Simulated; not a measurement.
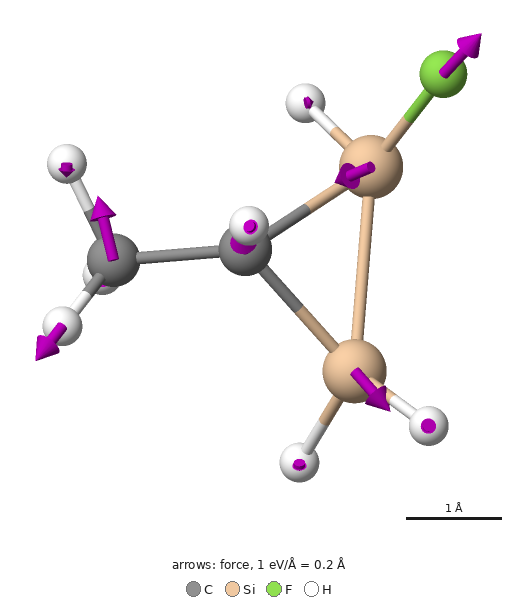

Starting geometry of C2H7FSi2 (coarse preliminary run) with the computed forces as purple arrows. The picture is a ball-and-stick view, seen at a tilt.

The start comes from a force field.

Method: RKS PBE-D4/def2-SVP.

Input
```yaml
crystal:
  periodic: [false, false, false]
  atoms:
    - {symbol: C, position_ang: [-1.267900, -0.679300, 0.306600]}
    - {symbol: C, position_ang: [-0.087800, 0.183400, 0.439700]}
    - {symbol: Si, position_ang: [1.507200, -0.537500, 0.016700]}
    - {symbol: Si, position_ang: [0.578400, 1.198300, -0.979400]}
    - {symbol: F, position_ang: [0.821200, 2.652700, -0.468800]}
    - {symbol: H, position_ang: [-1.358400, -1.191200, -0.641200]}
    - {symbol: H, position_ang: [-2.179800, 0.006800, 0.335800]}
    - {symbol: H, position_ang: [-1.360600, -1.330200, 1.117100]}
    - {symbol: H, position_ang: [-0.106800, 0.748500, 1.418200]}
    - {symbol: H, position_ang: [2.542600, -0.302000, 1.128200]}
    - {symbol: H, position_ang: [1.412600, -1.898700, -0.539000]}
    - {symbol: H, position_ang: [-0.423500, 1.094000, -2.099800]}
basis:
  gaussian: {orbitals: def2-SVP}
hamiltonian: {xc: pbe, dispersion: d4}
relax: {f_tol: 0.03, max_steps: 200}
```

Launched with:
```bash
dft run in.yaml --threads 4 --pin off --events-out ev --progress --plain --max-ram 10444MiB
```

Question: Is this structure relaxed? If not, where do the atoms go?

Answer: It isn't relaxed: the largest force vector, on C1, is 3.53 eV/Å. The final displacements have little in common with the starting forces (cosine between the two patterns 0.30). After 8 accepted moves (9 points after the start) the energy has fallen by 18.3 kcal/mol. Largest force component: 3.2 eV/Å at the start, 0.024 eV/Å at the end. The line search rejected the trial step at point 7 of the run, counted from 0. H12 moves most after the best rigid fit: 0.36 Å. Largest moves by element: H 0.36 Å, F 0.24 Å, C 0.20 Å, Si 0.12 Å. Among the contacts that change: C2–Si3 1.801 → 1.957 Å, Si4–F5 1.560 → 1.645 Å, C1–H8 1.044 → 1.111 Å, Si3–Si4 2.206 → 2.268 Å. Among the angles between lasting bonds that change: C2–Si4–F5 108.3° → 118.6°, C2–Si4–H12 106.9° → 116.7°, Si3–C2–H9 114.7° → 105.0°.

Time and hardware: the run behind this (12 atoms in its input) needed 14 s of wall time on 4 threads of Arm Neoverse V2. The host was shared, so the time is rough. The program was a development build.
